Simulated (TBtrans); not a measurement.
# Bicyclooctanedithiol between adatoms on two Pt(111) faces, 3 x 3 cell: one junction, two ways to compute it

The conductance of bicyclooctanedithiol between adatoms on two Pt(111) faces, 3 x 3 cell, counted for one cell of the surface net, at zero bias, for electrons of each energy, on one geometry (PBE, SIESTA), by DZP basis; SZP basis. SZ, SZP and DZP are atomic-orbital bases of growing size. The atoms stand where they were built, without relaxation. Spin–orbit coupling is left out. Both spins are treated alike.

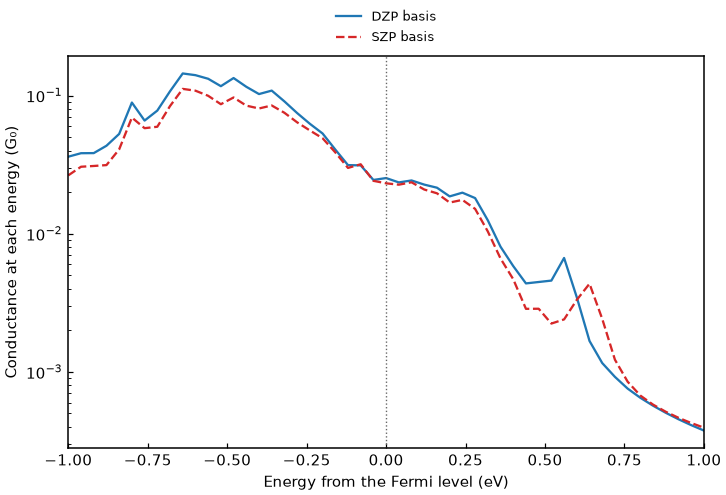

```
      run  conductance at the Fermi level (G₀ = 2e²/h)
DZP basis                                       0.0253
SZP basis                                       0.0232
```

At the Fermi level the conductances lie within 10 % of each other. Elsewhere in the window they part by up to a factor of 2.8. Peaks and dips narrower than the step between energies can be missed or misdrawn.

Wall times in the study that this comes from, which may hold more runs than are used here (TBtrans, transmission, PBE, H6Pt37C4S, 96 atoms, k-mesh 4×4×2, transverse mesh 4×4), all on 4 MPI ranks of Arm Neoverse V1, shared host:

| basis | wall time |
| --- | --- |
| DZP | 29 min |
| SZP | 9.5 min |

Each time is that of one step. Some steps read the files of earlier runs, which need not all be listed here.
